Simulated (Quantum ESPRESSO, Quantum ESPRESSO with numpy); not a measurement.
# MgH2 (invented, CdI2 type): Seebeck coefficient, 600 K against p-type doping, fitted and tested on a withheld row

System: MgH2 (invented, CdI2 type), 1 Mg and 2 H in the cell, space group P-3m1. Cell as run: a = 2.967, b = 2.967, c = 4.184 Å, angles 90.0, 90.0, 120.0°, 3 atoms. From the study “MgH2 (invented, CdI2 type): band edges, effective masses and transport”.

Method: DFT LDA, scalar-relativistic, plane waves, GBRV ultrasoft pseudopotentials (Quantum ESPRESSO 7.5). Settings shared by all rows: cutoff 45 Ry. Semilocal functionals usually give gaps that are too small, and light masses that are too light along with them. The structure was built on a prototype and is not known to exist; its stability against other structures was not tested.

Mean of the diagonal.

Computed values, one withheld:

```tsv
p-type doping (cm⁻³)	Seebeck coefficient, 600 K (μV/K)
1.000e17	?
1.000e18	770.6
3.000e18	676.0
1.000e19	572.2
3.000e19	477.7
1.000e20	374.4
3.000e20	280.9
1.000e21	180.9
```

Q: What Seebeck coefficient, 600 K should the row at p-type doping = 1.000e17 cm⁻³ hold? Fit a suitable law to the other rows.

**Law.** For a non-degenerate semiconductor the Seebeck coefficient moves by (k/e) ln 10 = 198 μV/K for each decade of carriers, a straight line in log10 n. Only rows with |S| over 200 μV/K (a picked bound, near the onset of degeneracy) and past any maximum of |S| are used. In symbols, S = c0 + c1 log10 n, with Seebeck coefficient, 600 K in μV/K.

**Fit.** Least squares on 6 rows: the means are 19.2385 for log10 n and 525.3 for the value; the sums about the means are Sxx = 4.34129 and Sxy = -858.7. So c1 = Sxy/Sxx = -197.798 and c0 = 525.3 − c1 × 19.2385 = 4330.64.

```tsv
p-type doping (cm⁻³)	log10 n	computed	fit	computed − fit
1.000e18	18	770.6	770.28	0.32
3.000e18	18.477	676.0	675.93	0.07
1.000e19	19	572.2	572.48	-0.28
3.000e19	19.477	477.7	478.13	-0.43
1.000e20	20	374.4	374.68	-0.28
3.000e20	20.477	280.9	280.33	0.57
```

The slope is -198 μV/K a decade, 100 % of the non-degenerate 198.

**Prediction.** At p-type doping = 1.000e17 cm⁻³, log10 n = 17, so the law predicts 968.07 μV/K. The computed value is 969.0 μV/K, 0.93 above the prediction (0.1 % of it). The row lies beyond the fitted rows, so this is an extrapolation. The miss is 2.6 times the rms residual of the fit, 0.36.

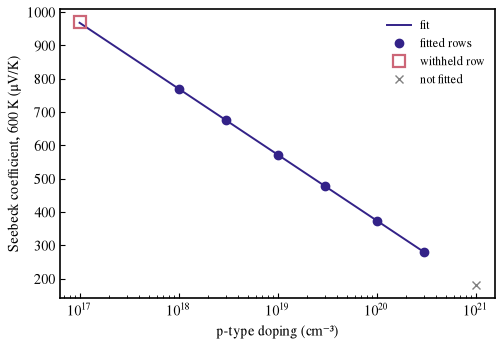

The rows, the fitted law and the withheld row.

Wall times in the study that this comes from, which may hold more runs than are used here (Quantum ESPRESSO's pw.x, LDA, MgH2, 3 atoms, cutoff 45 Ry), all on 4 MPI ranks of Intel Xeon Platinum 8488C (Sapphire Rapids), shared host:

| run | k-mesh | dense mesh | runs | wall time |
| --- | --- | --- | --- | --- |
| SCF | 9×9×4 | – | 2 | 3.4 to 3.8 s each |
| cell relaxation | 9×9×4 | – | 1 | 34 s |
| states at fixed density | 18×18×10 | 18×18×10 | 1 | 9.5 s |
| bands at fixed density | – | – | 4 | 2.8 to 5.1 s each |

Each time is that of one step. Some steps read the files of earlier runs, which need not all be listed here.

[Launcher and loader lines and one remark on files are left out of these logs.]

[Logs are printed without paths, hosts, clocks, repeated set-up lines and the standing remarks that a program may print on its own settings, such as how far it seeks lower states.]

[Hosts, paths, dates, database ids (printed as entryN), source tags and the programs' standing remarks are cut or masked in the printed files.]
